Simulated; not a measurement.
## How the smearing shapes the phonons of Li2Nb in the C11b ordering

Aim: see how the phonons of Li2Nb in the C11b ordering along the first symmetry line respond to the electronic smearing. The first relaxation steps of the session are not shown, so no cell shown is the starting entry, unless a step says so.

Calculated with an electronic-structure code; DFT PBE, scalar-relativistic, plane waves, PAW.

The structure was built from a prototype and need not be the compound's stable phase.

### 1. The cell after earlier relaxation steps

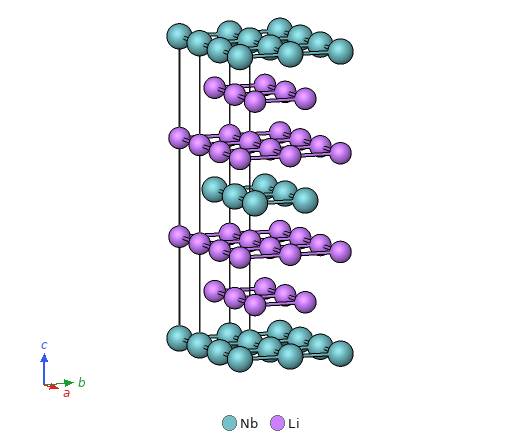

Start, viewed slightly off an axis; niobium teal, lithium purple. 3×2×1 cells are drawn. This picture shows the conventional cell, with its axes. Some periodic images of atoms are drawn too.

Structure file:

```cif
data_structure
_symmetry_space_group_name_H-M 'P 1'
_symmetry_Int_Tables_number 1
_cell_length_a 2.6631
_cell_length_b 2.6631
_cell_length_c 7.7331
_cell_angle_alpha 80.085
_cell_angle_beta 80.085
_cell_angle_gamma 90.000
_cell_volume 53.19
loop_
_atom_site_label
_atom_site_type_symbol
_atom_site_fract_x
_atom_site_fract_y
_atom_site_fract_z
_atom_site_occupancy
Nb1 Nb 0.00000 0.00000 0.00000 1
Li2 Li 0.66328 0.66328 0.67344 1
Li3 Li 0.33672 0.33672 0.32656 1
```

### 2. Tight relaxation

Phonons are second derivatives about the minimum, so the remaining forces must be small: the thresholds are tightened. Earlier relaxation steps are not shown.

Contents of input.yaml:

```yaml
crystal:
  lattice:
    - [2.66310755, 0.0, -1.2944e-06]
    - [0.0, 2.66310755, -1.2944e-06]
    - [1.3315574206, 1.3315574206, 7.500333834]
  atoms:
    - { symbol: Nb, position: [0.0, 0.0, 0.0] }
    - { symbol: Li, position: [0.6632803971, 0.6632803971, 0.6734392057] }
    - { symbol: Li, position: [0.3367196029, 0.3367196029, 0.3265607943] }
kpoints:
  mp_grid: { grid: [12, 12, 12] }
hamiltonian:
  xc: pbe
scf:
  occupations: { method: methfessel_paxton, width: 0.2 }
output:
  forces: true
  stress: true
  eigenvalues: true
relax:
  adjacent_minimum: "off"
  f_tol: 0.001
  max_steps: 60
  cell: { stress_tol: 0.01 }
```

On the command line:

```bash
$ dft run input.yaml --threads 4 --pin off --max-ram 8192MiB --backend cpu --events-out ev --progress --plain --runs-dir out
```

Numbers of over 12 decimals in the logs are rounded to 6 here.

The log of the run:

```text
[the first part of the log is left out]
  E_vxc        = -238.655424  (∫ρ·V_xc dr)
  E_paw        = -3115.992674  (= ΣΔE_a)
  E_vpaw       = -133.601935  (= ΣTr[D̂ρ^β])
  E_aug_tail   = 0.000044  (compensation charges beyond the density's cutoff)
  E_ewald      = -935.040779
  E_smearing   = -0.004706  (= −TS)
  E_closure    = 0.000000  (closes the sum)
  Σ components = -4960.738854   (vs F -4960.738854, Δ=0.00e0)
--- Forces (eV/Å), atoms counted from 1 ---
  atom   1  Nb     0.00000000     0.00000000     0.00000000
  atom   2  Li     0.00000000     0.00000000     0.00002255
  atom   3  Li    -0.00000000    -0.00000000    -0.00002255
  max |Σ_I F_I| component: 3.39e-21 eV/Å
--- Stress (GPa, compression-positive) ---
       -0.000033       0.000000       0.000000
        0.000000      -0.000033       0.000000
        0.000000       0.000000       0.004228
  P = ⅓ Tr σ = 0.0014 GPa (0.014 kbar)
--- Band table (eV; the first three rows and the last of 163) ---
  k-point 0: bands = ["-47.7488", "-38.9541", "-38.9470", "-23.7917", "-22.9382", "-22.9382", "2.1214", "4.0815", "4.2713", "5.4430", "6.1070", "10.4244", "10.4244", "12.4614"]
  k-point 1: bands = ["-47.7488", "-38.9541", "-38.9470", "-23.7917", "-22.9382", "-22.9382", "2.1266", "4.0718", "4.2713", "5.3780", "6.1945", "10.4245", "10.4245", "12.4614"]
  k-point 2: bands = ["-47.7488", "-38.9541", "-38.9470", "-23.7917", "-22.9382", "-22.9382", "2.1414", "4.0440", "4.2713", "5.2506", "6.3860", "10.4247", "10.4247", "12.4614"]
  k-point 162: bands = ["-47.2969", "-38.8965", "-38.8965", "-24.3547", "-24.3547", "-23.3842", "3.0710", "6.0958", "6.0958", "9.1137", "10.8987", "10.8987", "12.9638", "12.9638"]
--- Relaxed structure (3 steps of the walk, 2 accepted, 1 SCFs on fresh bases) ---
  F+E_penalty+E_count = -4960.73885386 eV   max|allowed force component| = 2.255e-5 eV/Å   (the final SCF, on the basis selected at the relaxed cell)
  cell:  # Å, volume = 53.1837 Å³
    - [2.662777, -3.145378256408277e-13, -1.2942519520135218e-6]
    - [-3.14537825640823e-13, 2.662777, -1.2942519520135123e-6]
    - [1.331392, 1.331392, 7.500817]
  atoms:
    - { symbol: Nb, position: [0, 0, 0] }
    - { symbol: Li, position: [0.663304, 0.663304, 0.673392] }
    - { symbol: Li, position: [0.336696, 0.336696, 0.326608] }
```

It took 5.8 s on 4 threads of Arm Neoverse V2, shared host; peak memory 0.44 GiB.

Little changed from the start: no atom moved by 0.005 Å and no cell edge by 0.1 %.

This step gave:

```
pressure          : 0.001387 GPa
volume per atom   : 17.73 Å³
metallic on mesh  : yes
gap on the k-mesh : 0 eV
```

The largest force is now 2.3e-5 eV/Å and the largest stress component 0.0042 GPa, small enough for phonons.

### 3. Wavevectors along a line: Fermi–Dirac smearing of 0.1 eV

The smearing blurs the Fermi surface that screens the phonons; a Fermi–Dirac width is an electronic temperature.

Contents of input.yaml:

```yaml
crystal:
  lattice:
    - [2.6627767488, 0.0, -1.2943e-06]
    - [0.0, 2.6627767488, -1.2943e-06]
    - [1.3313920202, 1.3313920202, 7.5008168222]
  atoms:
    - { symbol: Nb, position: [0.0, 0.0, 0.0] }
    - { symbol: Li, position: [0.6633039292, 0.6633039292, 0.6733921416] }
    - { symbol: Li, position: [0.3366960708, 0.3366960708, 0.3266078584] }
kpoints:
  mp_grid: { grid: [16, 16, 16] }
hamiltonian:
  xc: pbe
scf:
  occupations: { method: fermi_dirac, width: 0.1 }
output:
  eigenvalues: true
phonons:
  method: dfpt
  qpoints:
    - [0, 0, 0]
    - [0.0625, 0.0625, 0.0625]
    - [0.1875, 0.1875, 0.1875]
    - [0.3125, 0.3125, 0.3125]
    - [0.4375, 0.4375, 0.4375]
```

The log of the run:

```text
Warning: crystal.symmetry: narrowed to the stabiliser of the run's FFT grids — unitary ops 16 → 4. A phonons.method: dfpt run fills in the rows of the dynamical matrix that it does not solve by its symmetry operations, which is exact only for operations that map its FFT grids onto themselves: filled in by any other, the frequencies could depend on the order in which like atoms are typed, or, by more than the grids' own error, on where the crystal sits among the grids' points. Excluded: 12 operations. The run can therefore solve more perturbations, solve them on more k-points, or both, and cost more. [rest of the remark cut]
[...]
Crystal: 3 atoms, lattice volume = 53.184 Å³
Basis set: ecut = 420 eV, 1029 PW (Γ), exchange–correlation on 36×36×108 points (8 copies of the dense FFT grid, shifted against one another)
Bands: 14, of which v1, the nominal top of the filled ones, is band 10 counted from 1 (9 counted from 0)
Symmetry: 16 space group operations
k-points: 1098 of 4096 (irreducible under 4 space group operations)
[...]
SCF iter   1: F=—  HF=-4960.787111 eV  |F-HF|=—  |Δ(HF+E_count)|=         —  Δρ=5.68e-3  dr2=8.99e-3  ethr=1.77e-3  ⟨swp⟩=4.8  Hψ=76635  notcnv=0
[...]
SCF iter   9: F=-4960.786104 eV  HF=-4960.786104 eV  |F-HF|=0.00e0  |Δ(HF+E_count)|=  1.91e-11  Δρ=5.06e-8  dr2=1.54e-12  ethr=1.00e-12  ⟨swp⟩=5.1  Hψ=58140  notcnv=0
SCF 1 converged in 9 iterations: F = -4960.786104 eV  dr2 = 1.54e-12
[...]
NSCF: frozen V_eff on 349 k-points
[...]
DFPT response loops at q = (0, 0, 0) (fractional): preconditioner auto → Kerker (q_TF=auto, 2.298 Å⁻¹) (partly filled bands, converged f_vac=0.000); β = 1.00, the filter's whole step (`scf.mixing.beta` (0.50) is not read by the response loops under this deck's `scf.mixing.preconditioner`; to damp them name `kerker` or `kerker_dos`, under which they read `scf.mixing.beta`, and type it under 1.00, their step now; both keys bind the ground state too); Broyden in place of MSR1
[...]
phonons.qpoints, q = [0.0625, 0.0625, 0.0625]: its response loops start from zero, take more passes and end by a threshold: the memory limit or budget leaves too little room for the subspace of the ground state's own states beside the solves, or none could be made (phonons.method)
[...]
SCF converged after 9 iterations
Free energy (F): -4960.786104 eV
[...]
Internal energy: -4960.702285 eV  (E = F + TS)
E sigma→0 (E₀):  -4960.744194 eV
Entropy (-TS):   -0.083818 eV (-27.939 meV/atom)
Fermi energy:    6.857772 eV
[...]
--- Band table (eV; the first three rows and the last of 1098) ---
  k-point 0: bands = [... 6 lower, 2.1176, 4.0781, 4.2560, 5.4465, 6.1037, 10.4146, 10.4146, 12.4471]
  k-point 1: bands = [... 6 lower, 2.1205, 4.0727, 4.2560, 5.4070, 6.1559, 10.4147, 10.4147, 12.4471]
  k-point 2: bands = [... 6 lower, 2.1291, 4.0571, 4.2560, 5.3176, 6.2821, 10.4148, 10.4148, 12.4471]
  k-point 1097: bands = [... 6 lower, 3.0604, 6.0751, 6.1028, 9.1098, 10.6020, 11.6696, 11.8125, 13.5447]
--- Phonons (Γ-DFPT): 4 representative perturbations + reference (Σ response iterations 12) ---
  ASR residual: 4.787e-4 → 0.000e0 eV/Å²; symmetrization residual: 1.163e-6 eV/Å²
  The last average, over the group as it would stand without the narrowing to the FFT grids, took up to 2.464e-6 eV/Å² of the zone centre's force constants
  ASR residual per site (eV/Å²): 4.79e-4 1.94e-5 1.94e-5
  Γ frequencies (cm⁻¹): 0.00 0.00 0.00 168.89 168.89 176.46 176.46 271.94 328.71
  non-analytic LO–TO correction: not included (Born effective charges unavailable; polar crystals: no LO–TO splitting at Γ)
--- Phonons (arbitrary-q DFPT): 5 explicit q-points ---
  q = [0, 0, 0] (of the zone-centre solve; hermiticity 7.08e-7, symmetrization 5.27e-13, taken by the last average 7.73e-7): -0.00 -0.00 0.00 168.89 168.89 176.46 176.46 271.94 328.71
  q = [0.0625, 0.0625, 0.0625] (4 solved perturbations in 12544 linear systems a pass and spin channel, the states on 4096 of 4096 k-point pairs; hermiticity 1.12e-6, symmetrization 7.70e-13, taken by the last average 7.30e-7): 22.55 41.33 42.97 174.11 182.93 190.13 194.20 269.43 328.42
[...]
sum rule: each row above includes the acoustic sum rule's correction from the zone centre's row sums; it moved no ω² by more than (1.18 cm⁻¹)²
```

Elapsed: 22 min, on 4 threads; peak memory 5 GiB.

Each wavevector solved by linear response. The frequency by |q| along the line; 7 of 9 lines:

```tsv
|q| along the line (Å⁻¹)	mode 1 (cm⁻¹)	mode 2 (cm⁻¹)	mode 3 (cm⁻¹)	mode 4 (cm⁻¹)	mode 5 (cm⁻¹)	mode 6 (cm⁻¹)	mode 7 (cm⁻¹)
0.000	0	0	0	169	169	176	176
0.209	22.6	41.3	43.0	174	183	190	194
0.626	67.9	88.1	117	226	257	263	264
1.043	63.5	129	149	260	284	319	332
1.460	-82.5	192	197	260	262	387	390
```

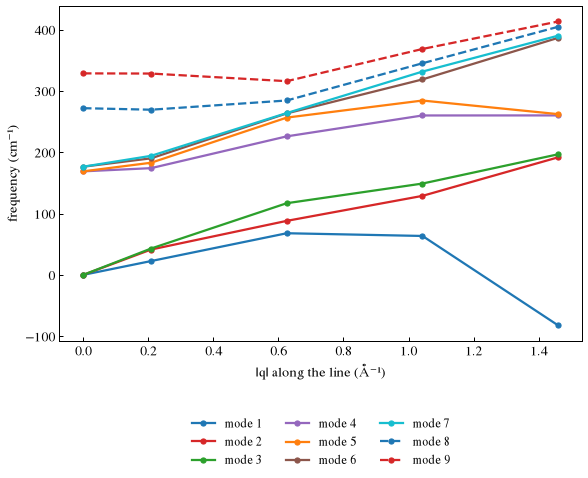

Frequency against |q| along the line.

### 4. Results

```yaml
phonon_run_of_the_rows_without_a_label_of_their_own: PBE, k 16×16×16
lowest_branch_at_the_last_solved_point_fermi_dirac_0p1_ev: -82.5 cm⁻¹ at |q| = 1.46 Å⁻¹
```

The structure was built by hand as an ordered model, and its stability against other phases was not tested.

[Logs are printed without paths, hosts, clocks, repeated set-up lines and the standing remarks that a program may print on its own settings, such as how far it seeks lower states.]

[Hosts, paths, dates, database ids (printed as entryN), source tags and the programs' standing remarks are cut or masked in the printed files.]
